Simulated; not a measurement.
# Simulated STM of W(100)-(3x1)-O, bridge site, part 3 of 3

Aim: Tersoff-Hamann images and vacuum spectra of W(100)-(3x1)-O, bridge site.

Plane-wave DFT, PBE, built-in PAW (the session's first sound run).

So far, work function, upper face (eV): step 2 (relaxation) 4.56; step 3 (images and spectra) 4.54.

### Step 4. A changed input

Level of this step: plane-wave DFT, PBE, built-in PAW; Tersoff-Hamann images.

A run with a changed input: it repeats the earlier run that gave the images with kpoints.mp_grid.grid from [8, 20, 1] to [2, 5, 1]; its output block differs too.

Contents of input.yaml:

```yaml
crystal:
  lattice:
    - [9.48, 0.0, 0.0]
    - [0.0, 3.16, 0.0]
    - [0.0, 0.0, 25.0258534521]
  atoms:
    - { symbol: W, position: [1.7e-09, 0.0, 0.3396487563] }
    - { symbol: W, position: [0.3333333317, 0.0, 0.3396487563] }
    - { symbol: W, position: [0.6666666667, 0.0, 0.3396487563] }
    - { symbol: W, position: [0.1666666667, 0.5, 0.4027834663] }
    - { symbol: W, position: [0.5000000017, 0.5, 0.4027834663] }
    - { symbol: W, position: [0.8333333317, 0.5, 0.4027834663] }
    - { symbol: W, position: [-0.0022311766, 0.0, 0.4657677263] }
    - { symbol: W, position: [0.33556451, 0.0, 0.4657677263] }
    - { symbol: W, position: [0.6666666667, 0.0, 0.4662047885] }
    - { symbol: W, position: [0.1666666667, 0.5, 0.5279675639] }
    - { symbol: W, position: [0.4999426671, 0.5, 0.5321857664] }
    - { symbol: W, position: [0.8333906663, 0.5, 0.5321857664] }
    - { symbol: W, position: [0.0155234212, 0.0, 0.592543767] }
    - { symbol: W, position: [0.3178099121, 0.0, 0.592543767] }
    - { symbol: W, position: [0.6666666667, 0.0, 0.5882285788] }
    - { symbol: O, position: [0.1666666667, 0.0, 0.644535767] }
kpoints:
  mp_grid: { grid: [2, 5, 1] }
hamiltonian:
  xc: pbe
scf:
  occupations: { method: fermi_dirac, width: 0.05 }
  convergence: { dr2_threshold: 1.0e-09 }
  n_extra_bands: 31
efield:
  axis: 3
  dipole_correction: true
  ramp_position: 0.97
  ramp_width: 0.06
output:
  band_densities: [{ e_range: [-1.0, 0] }, { e_range: [0, 1.0] }]
  write_potential: true
  write_density: true
  volumetric_format: npy
```

Launch:

```bash
dft run input.yaml --threads 4 --pin off --max-ram 6144MiB --backend cpu --events-out ev --progress --plain --runs-dir out
```

Numbers of over 12 decimals in the logs are rounded to 6 here.

What it wrote:

```text
[...]
Crystal: 16 atoms, lattice volume = 749.694 Å³
Basis set: ecut = 420 eV, 14703 PW (Γ)
Bands: 139, of which v1, the nominal top of the filled ones, is band 108 counted from 1 (107 counted from 0)
Symmetry: 4 space group operations
[...]
k-points: 6 of 10
[...]
SCF iter   1: F=—  HF=-156326.278776 eV  |F-HF|=—  |Δ(HF+E_count)|=         —  Δρ=7.00e-3  dr2=2.08e0  ethr=1.77e-3  p=-0.070 e·Å  D=-1.70e-2 V/Å  ΔV_dip=0.42 eV  dr2_dipole=4.77e-1  V_vac-E_F(+/−)=4.74/4.32 eV  ⟨swp⟩=10.2  Hψ=4030  notcnv=0  defer=39
[...]
SCF iter  13: F=-156326.166049 eV  HF=-156326.166049 eV  |F-HF|=8.73e-11  |Δ(HF+E_count)|=   4.42e-9  Δρ=1.70e-7  dr2=8.34e-10  ethr=1.00e-12  p=-0.042 e·Å  D=-1.01e-2 V/Å  ΔV_dip=0.25 eV  dr2_dipole=8.74e-11  V_vac-E_F(+/−)=4.48/4.23 eV  ⟨swp⟩=14.0  Hψ=2781  notcnv=0
SCF 1 converged in 13 iterations: F = -156326.166049 eV  dr2 = 8.34e-10
[...]
WARN: The output density's exchange-correlation potential varies sharply where the density is thin. Do not read a vacuum level from v_tot or v_xc, or from such a field of the output density. On a cell that repeats whose density bears no net charge and no dipole along the vacuum's axis use v_es (v_loc + v_h of the components); under efield.dipole_correction with no amplitude use v_es + v_field, which holds any externa [...]
SCF converged after 13 iterations
Free energy (F): -156326.166049 eV
[...]
Internal energy: -156326.017769 eV  (E = F + TS)
E sigma→0 (E₀):  -156326.091909 eV
Entropy (-TS):   -0.148281 eV (-9.268 meV/atom)
Fermi energy:    4.401615 eV
Dipole field:    D = -0.010049 V/Å  (p = -0.041634 e·Å, saw-weighted, corrected)
Work function:   Φ+ = 4.4824 eV   Φ− = 4.2309 eV
[...]
--- Band table (eV; the first three rows and the last of 6) ---
  k-point 0: bands = [... 104 lower, 3.8168, 3.8210, 4.0743, 4.1103, 4.4675, 4.4796, 4.5556, 4.5638, ... 27 higher]
  k-point 1: bands = [... 104 lower, 3.7857, 3.9007, 4.1271, 4.1561, 4.2873, 4.2915, 4.4094, 4.4657, ... 27 higher]
  k-point 2: bands = [... 104 lower, 4.4736, 4.4826, 4.5928, 4.6328, 4.6747, 4.9314, 5.0398, 5.0649, ... 27 higher]
  k-point 5: bands = [... 104 lower, 3.9355, 4.2302, 4.3636, 4.5209, 4.6936, 4.8043, 5.0877, 5.3004, ... 27 higher]
--- Band densities, each state counted as filled ---
  window                                       electrons  max residual (eV)  cut levels
  e_range: [-1, 0]                             13.800000             3.4e-6           0
  e_range: [0, 1]                              13.800000             3.0e-4           0
```

Wall time 26 s (4 threads of Arm Neoverse V2, shared host); peak memory 2.3 GiB; 1.7 min of CPU time.

```csv
quantity,this run,earlier run,difference
"work function, upper face (eV)",4.482,4.536,-0.054
"work function, lower face (eV)",4.231,4.251,-0.020
dipole along the normal (e·Å),-0.04163,-0.04722,0.0056
decay constant at -1 V (Å⁻¹),1.198,1.193,0.0046
"corrugation at -1 V, setpoint from 3.5 Å (Å)",0.7845,0.8991,-0.11
decay constant at +1 V (Å⁻¹),1.107,1.099,0.0082
"corrugation at +1 V, setpoint from 3.5 Å (Å)",1.449,1.468,-0.019
```

What moves beyond 0.01 in its unit (for the dipole 0.5 % and 5e-5 e·Å, for corrugations under 0.1 Å a tenth of their size): dipole along the normal (+0.00559 e·Å), corrugation at -1 V, setpoint from 3.5 Å (-0.115 Å), work function, upper face (-0.0535 eV), work function, lower face (-0.0198 eV) and corrugation at +1 V, setpoint from 3.5 Å (-0.0189 Å).

The change shows in the results, which are not taken further.

### Step 5. The same run with other settings: kpoints.mp_grid.shift = [0.5, 0.5, 0.0]

Another changed input: it repeats the earlier run that gave the images with kpoints.mp_grid.shift to [0.5, 0.5, 0.0]; its output block differs too.

input.yaml: that of step 4 with these lines changed.

```diff
@@ -23,3 +23,3 @@
 kpoints:
-  mp_grid: { grid: [2, 5, 1] }
+  mp_grid: { grid: [8, 20, 1], shift: [0.5, 0.5, 0.0] }
 hamiltonian:
```

What it wrote:

```text
[...]
Crystal: 16 atoms, lattice volume = 749.694 Å³
Basis set: ecut = 420 eV, 14703 PW (Γ)
Bands: 139, of which v1, the nominal top of the filled ones, is band 108 counted from 1 (107 counted from 0)
Symmetry: 4 space group operations
[...]
k-points: 40 of 160
[...]
SCF iter   1: F=—  HF=-156326.338853 eV  |F-HF|=—  |Δ(HF+E_count)|=         —  Δρ=6.95e-3  dr2=2.12e0  ethr=1.77e-3  p=-0.070 e·Å  D=-1.70e-2 V/Å  ΔV_dip=0.42 eV  dr2_dipole=5.12e-1  V_vac-E_F(+/−)=4.77/4.35 eV  ⟨swp⟩=9.6  Hψ=26659  notcnv=0  defer=246
[...]
SCF iter  12: F=-156326.234176 eV  HF=-156326.234176 eV  |F-HF|=5.82e-11  |Δ(HF+E_count)|=  5.82e-10  Δρ=8.45e-8  dr2=1.79e-10  ethr=1.00e-12  p=-0.047 e·Å  D=-1.14e-2 V/Å  ΔV_dip=0.29 eV  dr2_dipole=1.16e-11  V_vac-E_F(+/−)=4.54/4.25 eV  ⟨swp⟩=14.0  Hψ=18000  notcnv=0
SCF 1 converged in 12 iterations: F = -156326.234176 eV  dr2 = 1.79e-10
[...]
SCF converged after 12 iterations
Free energy (F): -156326.234176 eV
[...]
Internal energy: -156326.092976 eV  (E = F + TS)
E sigma→0 (E₀):  -156326.163576 eV
Entropy (-TS):   -0.141200 eV (-8.825 meV/atom)
Fermi energy:    4.364230 eV
Dipole field:    D = -0.011392 V/Å  (p = -0.047199 e·Å, saw-weighted, corrected)
Work function:   Φ+ = 4.5369 eV   Φ− = 4.2518 eV
[...]
--- Band table (eV; the first three rows and the last of 40) ---
  k-point 0: bands = [... 104 lower, 3.8084, 3.8574, 4.0339, 4.1078, 4.3335, 4.5005, 4.5593, 4.7042, ... 27 higher]
  k-point 1: bands = [... 104 lower, 3.7924, 3.9162, 4.0261, 4.1043, 4.2667, 4.3481, 4.5002, 4.5539, ... 27 higher]
  k-point 2: bands = [... 104 lower, 3.8427, 3.9073, 3.9877, 4.0621, 4.2773, 4.3268, 4.4551, 4.4936, ... 27 higher]
  k-point 39: bands = [... 104 lower, 4.2422, 4.3939, 4.6057, 4.6849, 4.7586, 4.7946, 5.3899, 5.6749, ... 27 higher]
--- Band densities, each state counted as filled ---
  window                                       electrons  max residual (eV)  cut levels
  e_range: [-1, 0]                             13.600000             2.9e-6           0
  e_range: [0, 1]                              13.800000             3.2e-4           0
```

Wall time 3.3 min (4 threads); peak memory 5.2 GiB; 13 min of CPU time.

Numbers from this step:

```yaml
energy_at_zero_smearing: -156326.1636 eV
work_function_upper_face: 4.537 eV
work_function_lower_face: 4.252 eV
dipole_along_the_normal: -0.04720 e·Å
decay_constant_at_minus_1_v: 1.191 Å⁻¹
decay_constant_at_plus_1_v: 1.098 Å⁻¹
step_between_the_vacuum_levels: 0.2851 eV
```

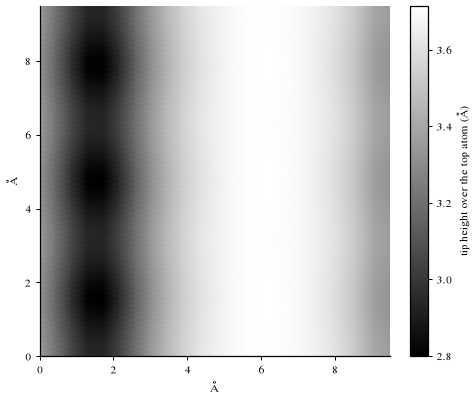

Tip height over the top atom over a1 and a2. Constant current at the density 6.570e-06 e/Å^3, sample bias -1 V. The cell is repeated, with its origin at the lower left corner.

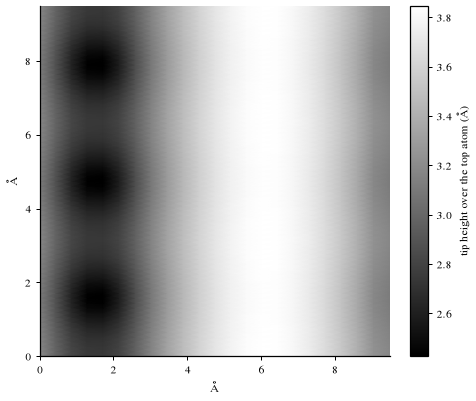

Tip height over the top atom over a1 and a2. Constant current at the density 1.906e-05 e/Å^3, sample bias +1 V. The cell is repeated, with its origin at the lower left corner.

| quantity | this run | earlier run | difference |
| --- | --- | --- | --- |
| work function, upper face (eV) | 4.537 | 4.536 | 9.6e-4 |
| work function, lower face (eV) | 4.252 | 4.251 | 0.0011 |
| dipole along the normal (e·Å) | -0.04720 | -0.04722 | 2.5e-5 |
| decay constant at -1 V (Å⁻¹) | 1.191 | 1.193 | -0.0025 |
| corrugation at -1 V, setpoint from 3.5 Å (Å) | 0.9329 | 0.8991 | 0.034 |
| decay constant at +1 V (Å⁻¹) | 1.098 | 1.099 | -0.0010 |
| corrugation at +1 V, setpoint from 3.5 Å (Å) | 1.435 | 1.468 | -0.033 |

What moves beyond 0.01 in its unit (for the dipole 0.5 % and 5e-5 e·Å, for corrugations under 0.1 Å a tenth of their size): corrugation at -1 V, setpoint from 3.5 Å (+0.0338 Å) and corrugation at +1 V, setpoint from 3.5 Å (-0.0328 Å).

### Step 6. Summary of results

| Quantity | Value |
| --- | --- |
| work function | 4.54 eV |
| filled states, sample bias -0.3 V, setpoint the mean density at 3.5 Å | corrugation 0.78 Å, highest 1.6 Å off the nearest upper atom (W) |
| filled states, sample bias -1 V, setpoint the mean density at 3.5 Å | corrugation 0.90 Å, highest 1.6 Å off the nearest upper atom (W) |
| filled states, sample bias -2 V, setpoint the mean density at 3.5 Å | corrugation 0.70 Å, highest 1.6 Å off the nearest upper atom (W) |
| empty states, sample bias +0.3 V, setpoint the mean density at 3.5 Å | corrugation 1.4 Å, highest 1.6 Å off the nearest upper atom (W) |
| empty states, sample bias +1 V, setpoint the mean density at 3.5 Å | corrugation 1.5 Å, highest over W |
| empty states, sample bias +2 V, setpoint the mean density at 3.5 Å | corrugation 1.3 Å, highest over W |

In words: The bright spots lie over a site between the upper atoms in the filled states and over a site between the upper atoms or, by bias and height, over W in the empty states, with corrugations from 0.70 to 1.5 Å. Between 3 and 5 Å the density falls as exp(−2κz) with κ from 1.06 to 1.22 Å⁻¹, so the current drops by a factor of 8.3 to 11 per ångström. The Tersoff-Hamann model takes an s-wave tip and leaves out forces between tip and sample. The in-plane cell was held at the value typed in, not relaxed. Spin-orbit coupling is left out, which matters for the bands of elements this heavy.

[Logs are printed without paths, hosts, clocks, repeated set-up lines and the standing remarks that a program may print on its own settings, such as how far it seeks lower states.]

[Hosts, paths, dates, database ids (printed as entryN), source tags and the programs' standing remarks are cut or masked in the printed files.]
